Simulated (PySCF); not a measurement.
# C₅H₁₂OSi (SMILES CC/C=C/CO[SiH3]): what the fields show

Input file:

```
{"job": {"kind": "uv", "xc": "B3LYP", "basis": "def2-SVPD", "nstates": 8, "ntriplets": 3}, "charge": 0, "multiplicity": 1}
C     -3.106878     0.974364     0.160296
C     -2.450735    -0.268343    -0.442159
C     -1.125335    -0.533437     0.196521
C      0.032900    -0.549298    -0.440522
C      1.355911    -0.801634     0.213039
O      2.237366     0.242083    -0.097289
Si     3.773759     0.458299     0.354918
H     -3.235609     0.854121     1.233727
H     -4.083250     1.144722    -0.287235
H     -2.486654     1.850154    -0.015427
H     -2.325341    -0.136085    -1.517844
H     -3.105017    -1.129732    -0.278994
H     -1.155280    -0.715551     1.263822
H      0.086255    -0.353397    -1.502752
H      1.777233    -1.749839    -0.152522
H      1.238931    -0.881580     1.300833
H      4.037359     1.719348    -0.316155
H      4.625375    -0.644209    -0.106399
H      3.899208     0.529265     1.814948
```

Launched as:

```sh
OMP_NUM_THREADS=1 python probes_run.py task.json out
```

Geometry: GFN2-xTB.

The calculation used B3LYP/def2-SVPD, SCF density, gas phase (PySCF).

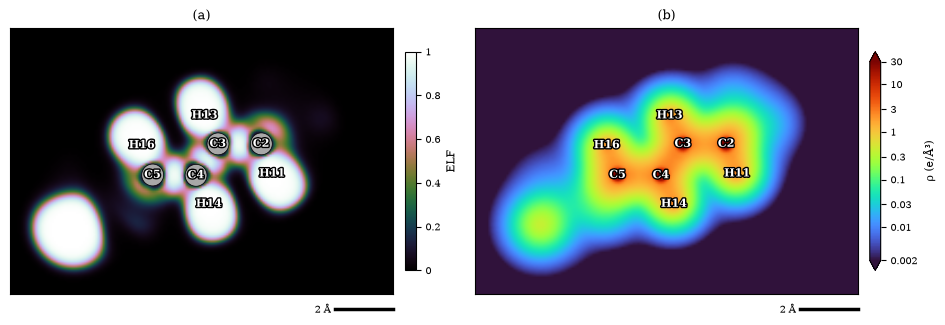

Figure 1. (a) electron localisation function; (b) electron density on the plane of atoms C2, C3 and H13. Grey discs cover the atomic cores in the ELF map.

> Read the bonding off the picture.

- The plane passes through C and H nuclei.
- C–C (1.32 Å): ρ at the midpoint is about 2.4 e/Å³; the ELF peaks at about 0.95 between the atoms; a short, multiple covalent bond.
- C–H (1.08 Å): ρ is about 2 e/Å³ halfway; the ELF climbs to about 1 towards the hydrogen, as it does in any bond to H; an ordinary covalent bond to hydrogen.
- C–C (1.49 Å): ρ at the midpoint is about 1.8 e/Å³; the ELF peaks at about 0.95 between the atoms, as expected for localised, covalent bonding.

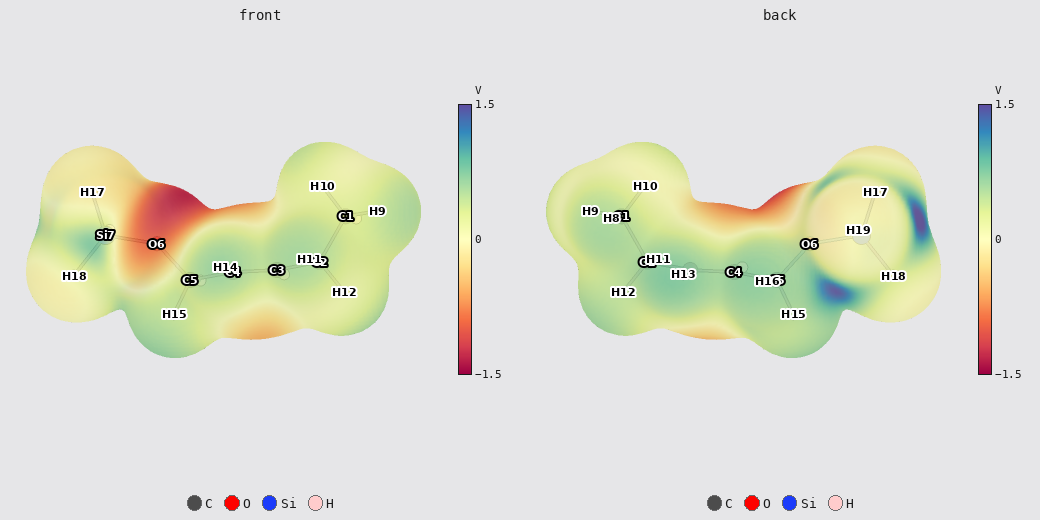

Figure 2. The electrostatic potential painted on the density surface at 0.002 e/bohr³, seen from the front and from behind; red is negative and blue positive.

> Describe the electrostatic potential map.

The most negative region (about −1.3 V) lies over O6, the most positive (about +1.4 V) over Si7. O6 is a likely acceptor of a hydrogen bond.

Cost: the TDDFT B3LYP/def2-SVPD run behind this (19 atoms in its input) needed 2.2 min of wall time on one thread of Intel Xeon at 2.5 GHz, with a peak memory of 0.96 GiB. The host was shared, so the time is rough.
